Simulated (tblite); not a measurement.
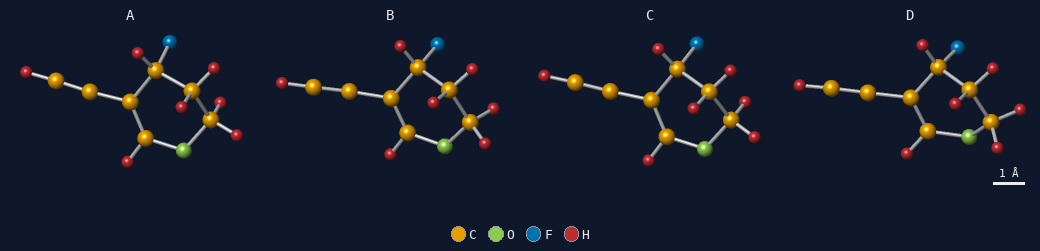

4 geometries from one relaxation of C$_{7}$H$_{7}$FO, in shuffled order. Style: ball-and-stick. Shown at a tilt.

The calculation used GFN2-xTB geometry optimisation, gas phase (tblite). 

Put them in the order of the run, from the start to the converged end.

D, B, C, A. They are steps 0, 19, 37, 79, at +59.1 kJ/mol, +15.7 kJ/mol, +4.35 kJ/mol relative to the last. Over 79 geometry steps the energy falls by 59.1 kJ/mol. The largest move after the best rigid fit is that of an H atom, 0.97 Å. Largest moves by element: H 0.97 Å, O 0.73 Å, F 0.48 Å, C 0.46 Å. Near-neighbour distances that change, for instance: C–H 1.132 → 1.091 Å, C–O 1.385 → 1.345 Å, C–C 1.497 → 1.525 Å, C–C 1.479 → 1.508 Å. Among the angles between lasting bonds that change: O–C–H 122.6° → 111.8°, C–C–H 116.1° → 122.0°, F–C–H 110.9° → 105.3°. Groups turn about C–O by about 65°, C–O by about 45°, C–C by about 35°. Cost: 0.81 s on 1 thread of Arm Neoverse N1, with other jobs on the host.
